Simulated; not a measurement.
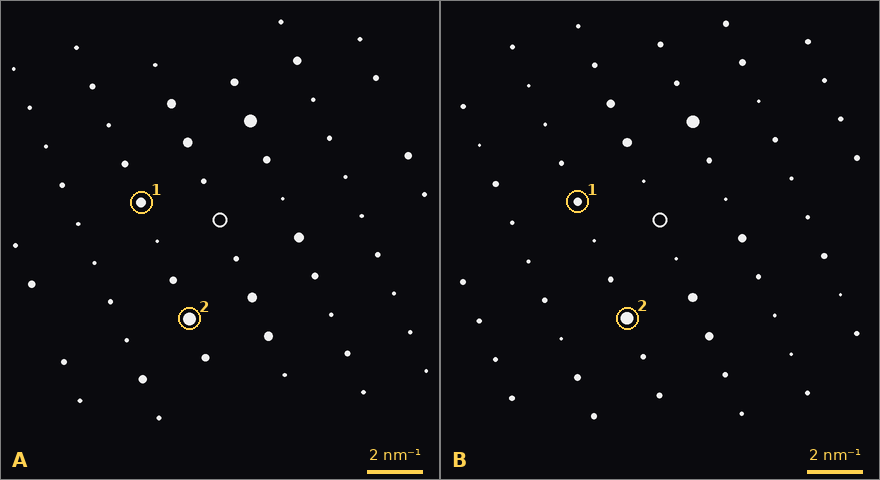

Kinematic electron diffraction patterns (200 kV, B = 0.5 Å², same scale) along [111] of the run's own cell, for the start and the end of one relaxation of Y2Cd2As3 with DFT, PAW plane waves, pbe. k mesh 4×4×4. The start is a generated model structure, and the relaxation ends in the nearest stationary point of its symmetry, not necessarily the ground state. Spot 1 is -1 2 -1 and spot 2 is -1 -1 2 in both.

Start structure:

```
CELL_PARAMETERS angstrom
0.00000 4.36944 0.00000
8.06160 -2.18472 0.00000
-0.86067 2.18472 -9.72617
ATOMIC_POSITIONS crystal
Y 0.26879 0.86694 0.32936
Y 0.73121 0.13306 0.67064
Y 0.39372 0.74016 0.95272
Y 0.60628 0.25984 0.04728
Cd 0.04587 0.77647 0.68473
Cd 0.95413 0.22353 0.31527
Cd 0.40805 0.47457 0.65847
Cd 0.59195 0.52543 0.34153
As 0.08043 0.04242 0.88156
As 0.91957 0.95758 0.11844
As 0.15973 0.50411 0.18465
As 0.84027 0.49589 0.81535
As 0.37301 0.21705 0.47103
As 0.62699 0.78295 0.52897
```

Question: Which pattern belongs to the start structure, and which to the relaxed one?

Answer: A is the start: its cell gives d(1) = 3.367 Å, d(2) = 2.627 Å and an angle of 85.3°. B is the relaxed structure, with d(1) = 3.239 Å (-3.8 %), d(2) = 2.628 Å (+0.0 %) and 83.8°.

Question: Name reflections whose intensity changes strongly on relaxation.

Answer: 1 3 -4 comes into sight; 1 2 -3 goes from 14 to 1.8 % of the strongest spot; 1 0 -1 goes from 9.9 to 2.6 % of the strongest spot; 2 1 -3 goes from 17 to 7 % of the strongest spot.

Question: Summarise the relaxation behind the change.

Answer: The volume changed by -3.5 % to 23.62 Å³ an atom; with the mean shift removed, the atoms moved by up to 0.43 Å relative to the cell; the space group stayed C2/m (No. 12); the free energy fell by 120 meV an atom. Relaxed cell: a = 4.196 Å, b = 8.001 Å, c = 10.476 Å, α = 98.77°, β = 78.45°, γ = 105.20°.

Run time: the run behind this (14 atoms in its input) needed 7.2 min (wall time) on 2 threads of Intel Xeon Platinum 8488C (Sapphire Rapids), with a peak memory of 1.4 GiB. The command was `dft run input.yaml --threads 2 --pin off --max-ram 3584MiB --backend cpu --events-out ev --progress --plain --runs-dir out`. The host was shared, so the time is rough. The program was a development build.
